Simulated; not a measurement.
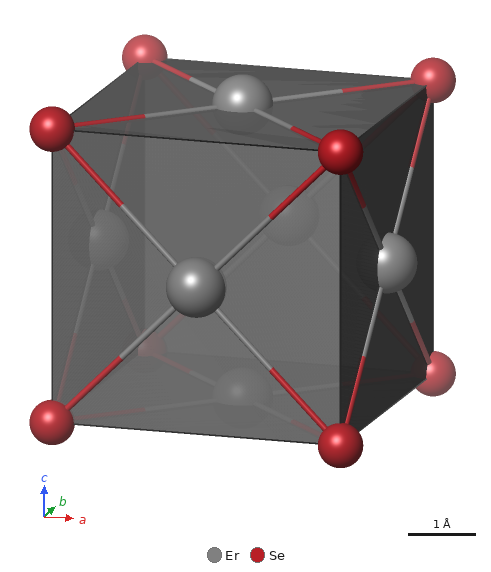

Starting structure of solid Er₃Se (a generated structure, set up in Pm-3m). The picture is a polyhedral view of the cell of the calculation, seen slightly off an axis.

The calculation used DFT PBE, scalar-relativistic, plane waves, PAW; 4f electrons in the core of a trivalent norm-conserving potential; settings changed.

The input:
```yaml
crystal:
  lattice:
    - [4.58162682, 0.0, 0.0]
    - [0.0, 4.58162682, 0.0]
    - [0.0, 0.0, 4.58162682]
  atoms:
    - { symbol: Er, position: [0.0, 0.5, 0.5] }
    - { symbol: Er, position: [0.5, 0.0, 0.5] }
    - { symbol: Er, position: [0.5, 0.5, 0.0] }
    - { symbol: Se, position: [0.0, 0.0, 0.0] }
kpoints:
  mp_grid: { grid: [10, 10, 10] }
hamiltonian:
  xc: pbe
  pseudopotentials:
    kind: paw
    paw: { Er: "pseudopotentials/pbe/nc/lanthanide_3plus/Er.nc.paw" }
scf:
  occupations: { method: gaussian, width: 0.1 }
  n_extra_bands: 32
output:
  forces: true
  eigenvalues: true
  stress: true
relax:
  adjacent_minimum: "off"
  f_tol: 0.01
  max_steps: 80
  cell: { stress_tol: 0.05 }
```

Launched with:
```bash
dft run input.yaml --threads 1 --pin off --max-ram 2560MiB --backend cpu --events-out ev --progress --plain --runs-dir out
```

### Where does the relaxation end?

Over 2 accepted moves (3 points after the start) the energy falls by 6.8 meV per atom. All forces vanish by symmetry, so only the cell relaxes. The pressure goes from 2.09 to 0.00 GPa. At 1 point the geometry stayed and the basis and grid were re-selected for the new cell (energy shift of 0.1 meV per atom at most each time). No atom moves by more than 0.005 Å relative to the cell. Cell: a = b = c 4.582 → 4.650 Å (+1.5 %). Volume +4.5 %. Among the contacts that change: Er1–Se4 3.240 → 3.288 Å, Er1–Er2 3.240 → 3.288 Å. The space group stays Pm-3m (No. 221). The run took 3 min on 1 thread of Arm Neoverse V1, on a shared host, peak memory 0.79 GiB.

Final geometry:

```
CELL_PARAMETERS angstrom
4.64997 0.00000 0.00000
0.00000 4.64997 0.00000
0.00000 0.00000 4.64997
ATOMIC_POSITIONS crystal
Er 0.00000 0.50000 0.50000
Er 0.50000 0.00000 0.50000
Er 0.50000 0.50000 0.00000
Se 0.00000 0.00000 0.00000
```

The end point in the same view:

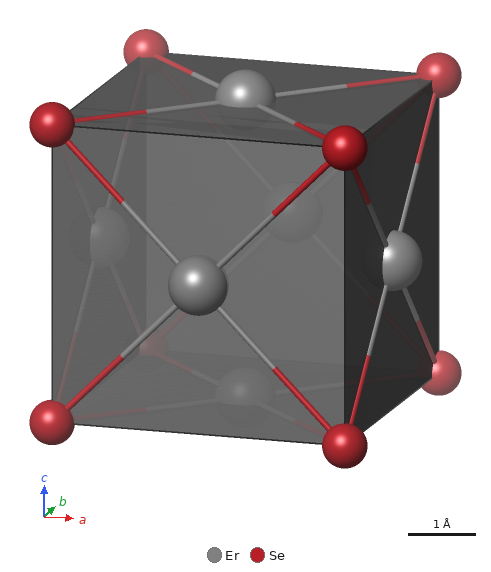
